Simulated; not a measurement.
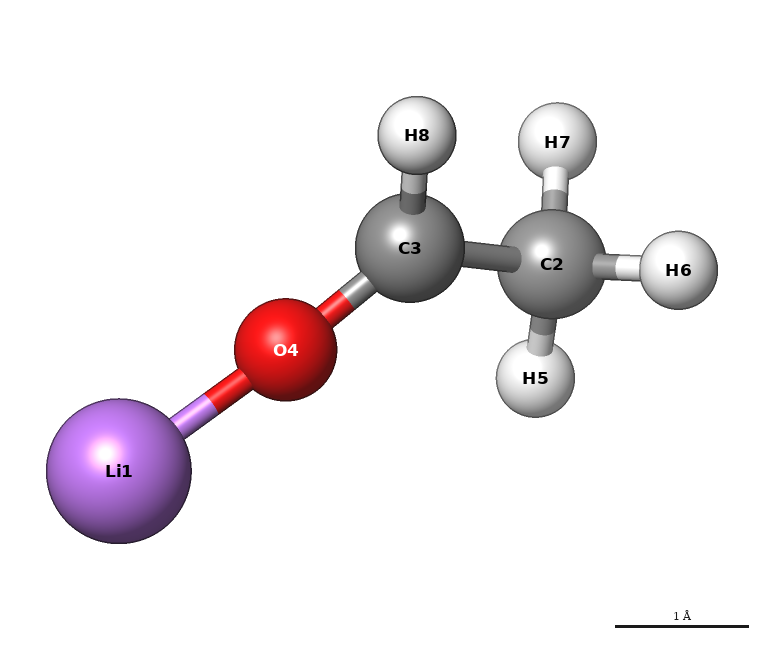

(Drawn from a calculation with the program.)

Numbered structure. State: charge +1, singlet. Geometry: a pair of rigid molecules at a changed separation.

Give these bond angles: C3–C2–H5, C3–C2–H6, H5–C2–H6, H6–C2–H7, C2–C3–O4, C2–C3–H8, O4–C3–H8, Li1–O4–C3.

```
    angle  degrees
 C3–C2–H5    112.7
 C3–C2–H6    108.5
 H5–C2–H6    110.8
 H6–C2–H7    105.1
 C2–C3–O4    124.5
 C2–C3–H8    117.2
 O4–C3–H8    118.3
Li1–O4–C3    174.8
```

The PBE-D4/def2-TZVPPD run behind this (8 atoms in its input) took 1.7 s (wall time) on 2 threads (processor not recorded). The program was a development build.
